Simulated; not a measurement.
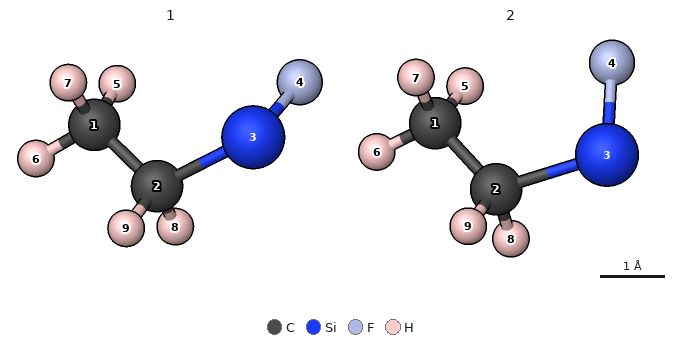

Two geometries of C₂H₅FSi (coarse preliminary run), drawn at one scale. One is the start of a relaxation, the other its converged end. The picture is a ball-and-stick view, seen at a tilt.

Method: RKS PBE-D4/def2-SVP. Settings: force threshold 0.03 eV/Å; at most 200 steps.

Q: Which of the two is the end point?

A: Structure 2 is the relaxed one. The start comes from a force field. The atom that moves furthest after the best rigid fit is F4 (0.55 Å). By element the largest moves are F 0.55 Å, Si 0.38 Å, H 0.21 Å, C 0.06 Å. Near-neighbour distances that change, for instance: Si3–F4 1.551 → 1.665 Å, C2–H8 1.050 → 1.122 Å, C2–Si3 1.848 → 1.918 Å, C1–C2 1.469 → 1.532 Å. Bond angles that change, for instance: C2–Si3–F4 111.9° → 99.2°, Si3–C2–H8 108.0° → 101.5°, C1–C2–Si3 113.8° → 119.1°. Among other motions, groups turn about C2–Si3 by about 40°. The energy falls by 0.671 eV in 9 accepted moves (11 points after the start). Largest force component: 3.7 eV/Å at the start, 0.026 eV/Å at the end. The line search rejected the trial steps at points 7, 10 of the run, counted from 0.

The run behind this (9 atoms in its input) took 9.5 s (wall time) on 2 threads (processor not recorded). The program was a development build.
